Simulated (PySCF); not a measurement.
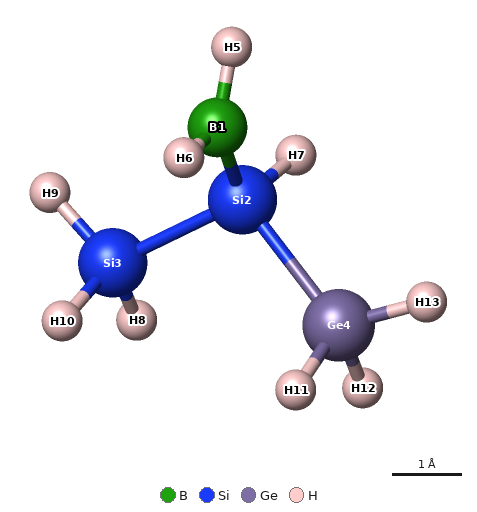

Starting structure of BGeSi$_{2}$H$_{9}$. The picture is a ball-and-stick view, seen at a tilt.

The start comes from GFN2-xTB. Its atoms were then displaced at random by about 0.01 Å.

Theory: PBE0-D3(BJ)/def2-SVP geometry optimisation, gas phase (PySCF 2.14.0, density-fitted response routines).

```xyz
13

B    -0.2218    1.9907    0.9850
Si   -0.1052    0.5943   -0.3330
Si   -1.8245   -1.0029   -0.2181
Ge    1.9572   -0.5968   -0.0404
H    -0.4227    3.1289    0.6788
H    -0.1674    1.7753    2.1215
H    -0.0198    1.0271   -1.7467
H    -1.6437   -2.0662   -1.2024
H    -3.1259   -0.3939   -0.4037
H    -1.8480   -1.6470    1.1166
H     2.0776   -1.2917    1.3007
H     2.1681   -1.7255   -0.9987
H     3.1821    0.1908   -0.1485
```

Q: Predict the outcome.

A: The energy falls by 29.9 kJ/mol in 6 geometry steps. The atom that moves furthest after the best rigid fit is H11 (0.20 Å). Largest moves by element: H 0.20 Å, Si 0.12 Å, Ge 0.04 Å, B 0.03 Å. Among the contacts that change: Ge4–H13 1.460 → 1.541 Å, B1–Si2 1.924 → 1.994 Å, B1–H6 1.158 → 1.209 Å, Si3–H9 1.449 → 1.496 Å. Among the angles between lasting bonds that change: Ge4–Si2–H7 102.2° → 109.0°, H11–Ge4–H12 102.1° → 108.8°, B1–Si2–Si3 114.6° → 108.8°. The run took 57 s on 1 thread of Arm Neoverse V1, on a shared host.

Final geometry:

```xyz
13

B    -0.2480    1.9828    0.9660
Si   -0.0535    0.5874   -0.4453
Si   -1.7726   -0.9966   -0.1876
Ge    1.9591   -0.6408   -0.0315
H    -0.3625    3.1600    0.7225
H    -0.2509    1.6333    2.1238
H    -0.0413    1.0794   -1.8606
H    -1.6182   -2.0897   -1.1967
H    -3.1220   -0.3746   -0.3588
H    -1.6865   -1.5868    1.1839
H     1.8915   -1.2661    1.3749
H     2.1067   -1.7696   -1.0700
H     3.2039    0.2644   -0.1094
```

The end point in the same view:

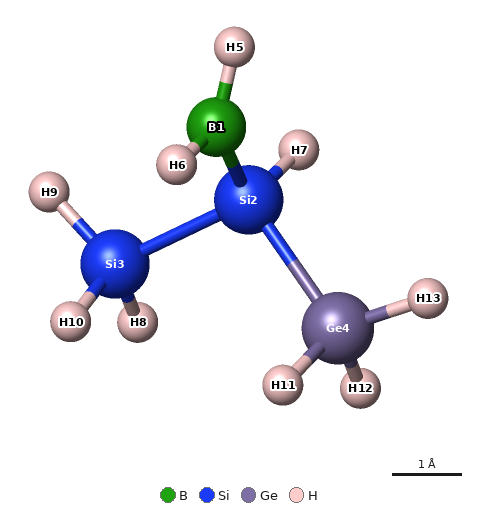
